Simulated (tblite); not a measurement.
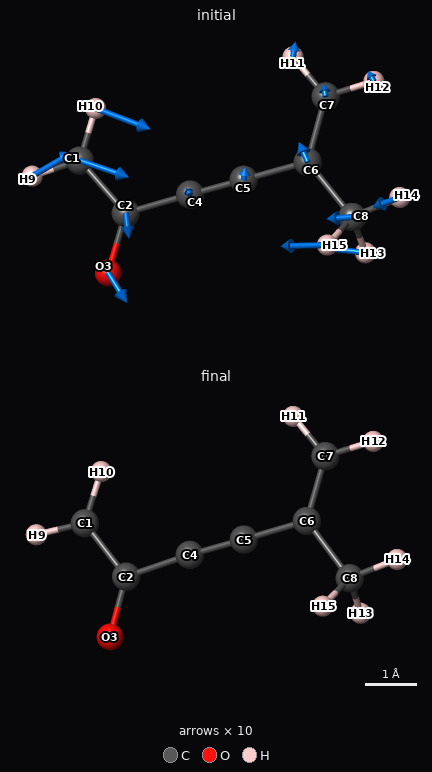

The structure of C7H7O (multiplicity 2) before (top) and after (bottom) a relaxation, at one scale. The blue arrows give the displacements, magnified 10 times.

A ball-and-stick model, seen at a tilt.

These are results of GFN2-xTB geometry optimisation, gas phase in tblite 0.8.0, not measurements. 

> Summarise the run.

The atom that moves furthest after the best rigid fit is H10 (0.13 Å). Largest moves by element: H 0.13 Å, C 0.11 Å, O 0.07 Å. Some distances before and after: C1–C2 1.474 → 1.419 Å, C5–C6 1.435 → 1.412 Å, C4–C5 1.191 → 1.209 Å, C8–H13 1.106 → 1.089 Å. Among the angles between lasting bonds that change: C1–C2–C4 120.2° → 114.2°, C1–C2–O3 118.9° → 124.0°, H9–C1–H10 122.7° → 119.3°. After 39 geometry steps the energy has fallen by 0.151 eV. The run took 0.21 s on 1 thread of Arm Neoverse V1 (shared host).
